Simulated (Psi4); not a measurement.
Single-point calculation of P₃H₃

System: P₃H₃, SMILES [pH]1[pH][pH]1.
Method: B3LYP/def2-TZVP, RKS (Psi4 1.11).

The geometry comes from this level: GFN2-xTB.

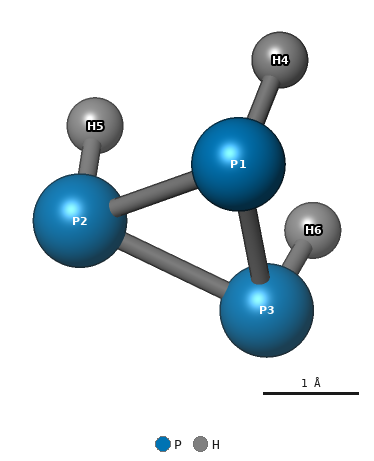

**Figure 1.** The input geometry (ball-and-stick view, seen at a tilt; atoms are numbered from 1 in the order of the input). Bond lengths as drawn: H–P 1.40 Å and P–P 2.19 Å.

### Input file (calc.in)
```
memory 1600 mb

molecule {
  P     -1.66893052    -1.91034304    -1.00278317
  P      2.39039016    -1.15883675    -0.62141754
  P     -0.12290779    -0.67512356     2.64074108
  H     -2.37805025     0.47630547    -1.90212273
  H      2.35539244     1.35242030    -1.45860401
  H     -0.57589404     1.91555868     2.34420526
  units bohr
  symmetry c1
}

set globals {
  puream               true
  scf_type             pk
  dft_radial_points    250
  dft_spherical_points 1202
}

result = energy("b3lyp/def2-TZVP")
```

Run as:
```bash
psi4 -i calc.in -o calc.out -n 1
```

### The program's output
```
Psi4 1.11 release

   => Loading Basis Set <=

    Name: DEF2-TZVP
    Role: ORBITAL
    Keyword: BASIS

         ---------------------------------------------------------
                                   SCF
                              RKS Reference
                        1 Threads,   1525 MiB Core
         ---------------------------------------------------------

  ==> Geometry <==

    Molecular point group: c1
    Full point group: C1

    Geometry (in Bohr), charge = 0, multiplicity = 1:

       Center              X                  Y                   Z               Mass
    ------------   -----------------  -----------------  -----------------  -----------------
         P           -1.855873160786    -0.740903709084    -1.320274227793    30.973761998420
         P            2.203447519214     0.010602580916    -0.938908597793    30.973761998420
         P           -0.309850430786     0.494315770916     2.323250022207    30.973761998420
         H           -2.564992890786     1.645744800916    -2.219613787793     1.007825032230
         H            2.168449799214     2.521859630916    -1.776095067793     1.007825032230
         H           -0.762836680786     3.084998010916     2.026714202207     1.007825032230

  Running in c1 symmetry.

  Rotational constants: A =      0.20200  B =      0.20195  C =      0.10827 [cm^-1]
  Rotational constants: A =   6055.72523  B =   6054.24020  C =   3245.91147 [MHz]
  Nuclear repulsion =  197.727106659820123

  Charge       = 0
  Multiplicity = 1
  Electrons    = 48
  Nalpha       = 24
  Nbeta        = 24

  ==> Algorithm <==

  SCF Algorithm Type is PK.
  DIIS enabled.
  MOM disabled.
  Fractional occupation disabled.
  Guess Type is SAD.
  Energy threshold   = 1.00e-06
  Density threshold  = 1.00e-06
  Integral threshold = 1.00e-12

  ==> Primary Basis <==

  Basis Set: DEF2-TZVP
    Blend: DEF2-TZVP
    Number of shells: 51
    Number of basis functions: 129
    Number of Cartesian functions: 144
    Spherical Harmonics?: true
    Max angular momentum: 3

  ==> DFT Potential <==

   => LibXC <=

    Version 7.1.2

   => Composite Functional: B3LYP <=

    B3LYP Hyb-GGA Exchange-Correlation Functional

    Deriv               =              1
    GGA                 =           TRUE
    Meta                =          FALSE

    Exchange Hybrid     =           TRUE
    MP2 Hybrid          =          FALSE

   => Exchange Functionals <=

    0.0800   Slater exchange
    0.7200         Becke 88

   => Exact (HF) Exchange <=

    0.2000               HF

   => Correlation Functionals <=

    0.1900   Vosko, Wilk & Nusair (VWN5_RPA)
    0.8100   Lee, Yang & Parr

   => LibXC Density Thresholds  <==

    XC_HYB_GGA_XC_B3LYP:  1.00E-15

   => Molecular Quadrature <=

    Radial Scheme          =       TREUTLER
    Pruning Scheme         =           NONE
    Nuclear Scheme         =       TREUTLER

    Blocking Scheme        =         OCTREE
    BS radius alpha        =              1
    Pruning alpha          =              1
    Radial Points          =            250
    Spherical Points       =           1202
    Total Points           =        1682097
    Total Blocks           =          10967
    Max Points             =            256
    Max Functions          =            126
    Weights Tolerance      =       1.00E-15

  ==> Integral Setup <==

  Using in-core PK algorithm.
   Calculation information:
      Number of atoms:                   6
      Number of AO shells:              51
      Number of primitives:             99
      Number of atomic orbitals:       144
      Number of basis functions:       129

      Integral cutoff                 1.00e-12
      Number of threads:                 1

  Performing in-core PK
  Using 70316610 doubles for integral storage.
  We computed 802940 shell quartets total.
  Whereas there are 879801 unique shell quartets.

  ==> DiskJK: Disk-Based J/K Matrices <==

    J tasked:                  Yes
    K tasked:                  Yes
    wK tasked:                  No
    Memory [MiB]:             1029
    Schwarz Cutoff:          1E-12

  Cached 2.2% of DFT collocation blocks in 0.112 [GiB].

  Minimum eigenvalue in the overlap matrix is 2.2658429031E-03.
  Reciprocal condition number of the overlap matrix is 3.8070278629E-04.
    Using symmetric orthogonalization.

  ==> Pre-Iterations <==

  SCF Guess: Superposition of Atomic Densities via on-the-fly atomic UHF (no occupation information).

   -------------------------
    Irrep   Nso     Nmo
   -------------------------
     A        129     129
   -------------------------
    Total     129     129
   -------------------------

  ==> Iterations <==

                        Total Energy        Delta E     RMS |[F,P]|

   @RKS iter SAD: -1025.79433840711272   -1.02579e+03   0.00000e+00
   @RKS iter   1: -1025.82931938025899   -3.49810e-02   4.82769e-03 DIIS/ADIIS
   @RKS iter   2: -1025.81749218605160    1.18272e-02   4.07650e-03 DIIS/ADIIS
   @RKS iter   3: -1025.93621487773771   -1.18723e-01   9.19891e-04 DIIS/ADIIS
   @RKS iter   4: -1025.94494129260784   -8.72641e-03   1.13357e-04 DIIS/ADIIS
   @RKS iter   5: -1025.94504958747279   -1.08295e-04   5.56687e-05 DIIS
   @RKS iter   6: -1025.94508494480806   -3.53573e-05   5.41813e-06 DIIS
   @RKS iter   7: -1025.94508530250209   -3.57694e-07   4.08871e-07 DIIS
  Energy and wave function converged.

  ==> Post-Iterations <==

   Electrons on quadrature grid:
      Ntotal   =   47.9999998846 ; deviation = -1.154e-07

    Orbital Energies [Eh]
    ---------------------

    Doubly Occupied:

       1A    -77.071316     2A    -77.071299     3A    -77.071290
       4A     -6.558100     5A     -6.557994     6A     -6.557981
       7A     -4.719581     8A     -4.719238     9A     -4.719226
      10A     -4.717877    11A     -4.717864    12A     -4.717706
      13A     -4.715401    14A     -4.715271    15A     -4.715258
      16A     -0.748765    17A     -0.569516    18A     -0.569458
      19A     -0.448947    20A     -0.334189    21A     -0.334148
      22A     -0.318628    23A     -0.261707    24A     -0.261652

    Virtual:

      25A     -0.043084    26A     -0.032261    27A     -0.015750
      28A     -0.015708    29A      0.070960    30A      0.070989
      31A      0.120502    32A      0.124046    33A      0.150998
      34A      0.167199    35A      0.167209    36A      0.197623
      37A      0.197627    38A      0.222341    39A      0.222367
      40A      0.227369    41A      0.255359    42A      0.255403
      43A      0.308408    44A      0.358123    45A      0.360533
      46A      0.360552    47A      0.412706    48A      0.473021
      49A      0.473067    50A      0.482789    51A      0.482818
      52A      0.489242    53A      0.489310    54A      0.491564
      55A      0.622970    56A      0.656900    57A      0.656961
      58A      0.732381    59A      0.734102    60A      0.734110
      61A      1.032225    62A      1.059994    63A      1.103257
      64A      1.103337    65A      1.135822    66A      1.164612
      67A      1.164631    68A      1.185034    69A      1.185052
      70A      1.260744    71A      1.262549    72A      1.262564
      73A      1.268879    74A      1.284188    75A      1.284224
      76A      1.288299    77A      1.288329    78A      1.306845
      79A      1.314811    80A      1.364453    81A      1.368008
      82A      1.368029    83A      1.408648    84A      1.408723
      85A      1.416569    86A      1.426172    87A      1.442734
      88A      1.442746    89A      1.514449    90A      1.514537
      91A      1.575609    92A      1.646428    93A      1.646466
      94A      1.648502    95A      1.810424    96A      1.810551
      97A      1.854391    98A      1.862846    99A      1.891716
     100A      1.891903   101A      1.969209   102A      1.969393
     103A      2.107588   104A      2.129852   105A      2.129873
     106A      2.202984   107A      2.299280   108A      2.299658
     109A      2.346625   110A      2.346795   111A      2.390630
     112A      2.574750   113A      2.656297   114A      2.656483
     115A      2.775134   116A      2.796125   117A      2.796276
     118A      7.262599   119A      7.303865   120A      7.303923
     121A      7.358910   122A      7.359057   123A      7.472121
     124A      7.512909   125A      7.670594   126A      7.670688
     127A     13.927880   128A     13.928051   129A     13.968010

    Final Occupation by Irrep:
              A
    DOCC [    24 ]
    NA   [    24 ]
    NB   [    24 ]

  @RKS Final Energy: -1025.94508530250209

   => Energetics <=

    Nuclear Repulsion Energy =            197.7271066598201230
    One-Electron Energy =               -1812.2749577695963126
    Two-Electron Energy =                 645.7664124552237581
    DFT Exchange-Correlation Energy =     -57.1636466479496761
    Empirical Dispersion Energy =           0.0000000000000000
    VV10 Nonlocal Energy =                  0.0000000000000000
    Total Energy =                      -1025.9450853025020933

Computation Completed

Properties will be evaluated at   0.000000,   0.000000,   0.000000 [a0]

Properties computed using the SCF density matrix

 Multipole Moments:

 ------------------------------------------------------------------------------------
     Multipole            Electronic (a.u.)      Nuclear  (a.u.)        Total (a.u.)
 ------------------------------------------------------------------------------------

 L = 1.  Multiply by 2.5417464519 to convert [e a0] to [Debye]
 Dipole X            :          0.4953936           -0.5935209           -0.0981272
 Dipole Y            :         -3.0982739            3.7128221            0.6145481
 Dipole Z            :          0.8413349           -1.0079867           -0.1666518
 Magnitude           :                                                    0.6442602

 ------------------------------------------------------------------------------------

	total time  =         96 seconds =       1.60 minutes

    Psi4 run time: 0:01:36.56
```

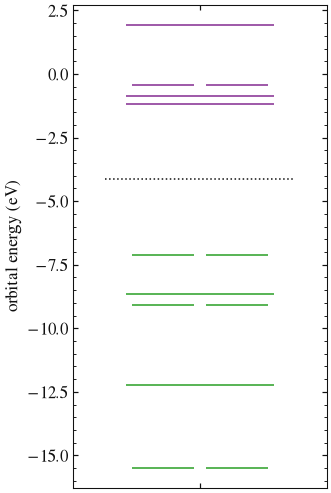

**Figure 2.** Orbital energies near the frontier; the dotted line parts filled from empty levels, and levels within 0.02 eV of each other stand side by side. Highest filled −7.12 eV, lowest empty −1.17 eV, 5.95 eV apart.

### Key numbers

- outcome: converged
- total energy: −1025.945085 hartree
- basis functions: 129
- HOMO: −7.12 eV
- LUMO: −1.17 eV
- dipole moment: 1.64 D
- hardware: 1 thread of Intel Xeon @ 2.70GHz, 189 GiB of memory available, shared host
- wall time: 99 s
- peak memory: 1 GiB
